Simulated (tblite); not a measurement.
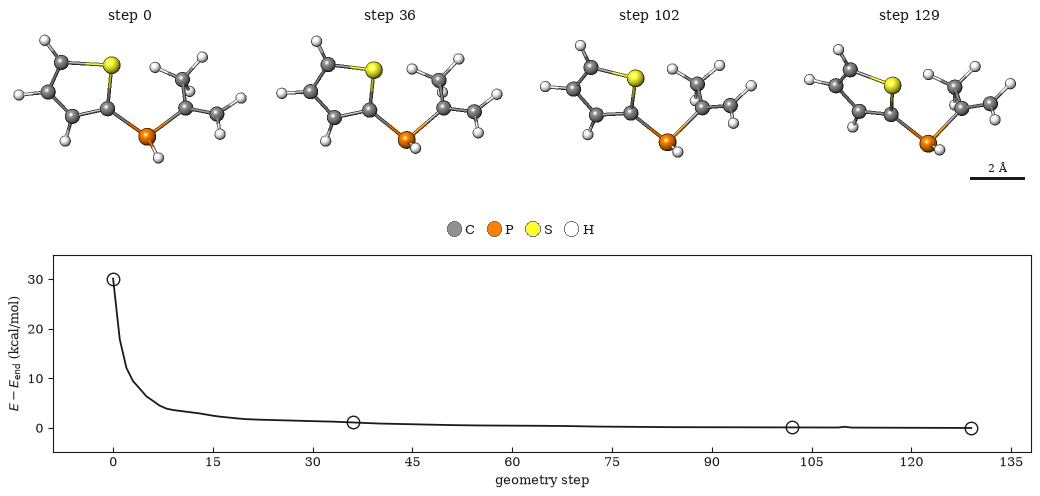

Frames of a relaxation of C$_{7}$H$_{9}$PS, marked on the history of the run. A ball-and-stick model, seen at a tilt.

Theory: tblite, GFN2-xTB geometry optimisation, gas phase. 

### Describe the path.

Over 129 geometry steps the energy falls by 30.1 kcal/mol. The atom that moves furthest after the best rigid fit is an H atom (0.92 Å). Largest moves by element: H 0.92 Å, S 0.88 Å, C 0.51 Å, P 0.27 Å. Near-neighbour distances that change, for instance: C–S 1.882 → 1.716 Å, C–S 1.862 → 1.741 Å, C–C 1.337 → 1.411 Å, H–P 1.447 → 1.399 Å. Among the angles between lasting bonds that change: C–P–H 111.0° → 95.3°, C–P–C 110.5° → 97.7°, C–P–H 107.5° → 94.8°. Among other motions, torsion angles change about C–P by about 35°, C–C by about 25°. From step 0 to 36: an H atom moves most (0.44 Å), energy −29.0 kcal/mol. From step 36 to 102: S and H atoms move most (0.47 Å), energy −0.98 kcal/mol. From step 102 to 129: the S atom moves most (0.43 Å), energy −0.13 kcal/mol.

| step | E − E(0), kcal/mol |
| --- | --- |
| 0 | 0.00 |
| 1 | -12.22 |
| 2 | -17.99 |
| 3 | -20.67 |
| 4 | -22.17 |
| 5 | -23.73 |
| 6 | -24.65 |
| 7 | -25.61 |
| 8 | -26.20 |
| 9 | -26.49 |
| 10 | -26.66 |
| 16 | -27.82 |
| 23 | -28.48 |
| 29 | -28.71 |
| 35 | -28.94 |
| 41 | -29.25 |
| 48 | -29.45 |
| 54 | -29.60 |
| 60 | -29.64 |
| 66 | -29.69 |
| 73 | -29.83 |
| 79 | -29.92 |
| 85 | -29.95 |
| 91 | -29.96 |
| 98 | -29.96 |
| 104 | -29.99 |
| 110 | -29.87 |
| 116 | -30.08 |
| 123 | -30.10 |
| 129 | -30.11 |
